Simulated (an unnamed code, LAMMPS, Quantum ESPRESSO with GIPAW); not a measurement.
# Reading the 27Al spectrum of a model aluminosilicate glass

The model is an aluminosilicate glass of 26 atoms, Si4Al4Sr2O16, relaxed by DFT. Its 27Al parameters were calculated by GIPAW (PBE, shifts against aqueous Al3+), field gradients by PAW.

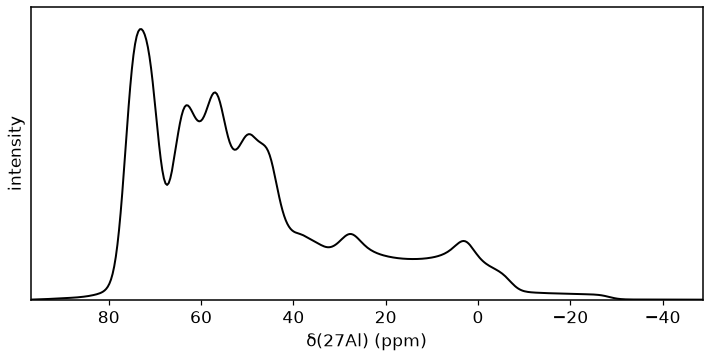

Simulated spectrum: 27Al fast MAS, 18.8 T (208.7 MHz), central transition to second order, lines broadened by 4 ppm; rigid lattice, with dipolar and J couplings and satellite transitions left out. Well-separated maxima, weaker and overlapping ones left out (ppm: height): 72.9: 1.00, 63.2: 0.72, 56.9: 0.77, 49.6: 0.61, 3.1: 0.22.

| line | δ_iso (ppm) | span on the shift scale (ppm) | \|C_Q\| (MHz) | η_Q |
| --- | --- | --- | --- | --- |
| 1 | 77.3 | 22.6 | 5.73 | 0.36 |
| 2 | 67.7 | 58.3 | 7.28 | 0.27 |
| 3 | 57.9 | 50.9 | 8.14 | 0.58 |
| 4 | 44.2 | 139.1 | 14.44 | 0.27 |

Q: Sort the Al atoms by their surroundings.

In the model: Al[4]: lines 1, 2, 3; Al[5]: line 4. The classes stand apart in shift or in quadrupolar coupling.

| atom | surroundings | further | mean bond (Å) | bridge angle (°) | δ_iso (ppm) |
| --- | --- | --- | --- | --- | --- |
| Al5 | Al[4] | next 3 Al, 2 Si (an anion bridges three) | 1.775 | 127 | 77.3 |
| Al6 | Al[4] | next 2 Al, 2 Si | 1.768 | 143 | 67.7 |
| Al7 | Al[4] | next 2 Al, 3 Si (an anion bridges three) | 1.792 | 134 | 57.9 |
| Al8 | Al[5] | next 3 Al, 2 Si (an anion bridges three) (a shared edge) | 1.890 | 112 | 44.2 |

Higher coordination shields Al: the mean shift drops by 23 ppm for each further neighbour, judged on single atoms in some classes. The shares of structural units belong to this one small cell, cooled at 20 K/ps, and are not those of a real glass; strain and the lack of motion tend to raise C_Q of tetrahedral and modifier sites. In tests on four oxide crystals this set-up gave field gradients 4 to 9 % above those of a second PAW code at oxygen, and 6 % below at Al in corundum. The k mesh (2×2×2, shifted) is coarse and was not converged for this cell. The reference line of 27Al has a scatter of 4.0 ppm.

Measured cost of this study's runs, whether or not they are used above (PBE, SrAl2Si2O8, 26 atoms, k-mesh 2×2×2), on shared hosts:

| program | run | cutoff | hardware | wall time |
| --- | --- | --- | --- | --- |
| unnamed code | SCF and fields at the nuclei | 420 eV | 4 threads of Arm Neoverse N1 | 14 s |

Each time is that of one step. Some steps read the files of earlier runs, which need not all be listed here.

[Hosts, paths, dates, database ids (printed as entryN), source tags and the programs' standing remarks are cut or masked in the printed files.]

[Where a shifted k mesh is named, it is that of the shielding runs; field gradients and relaxations by the unnamed code can have run on the unshifted mesh.]

[This study's Quantum ESPRESSO runs used a patched development version (8.0dev).]
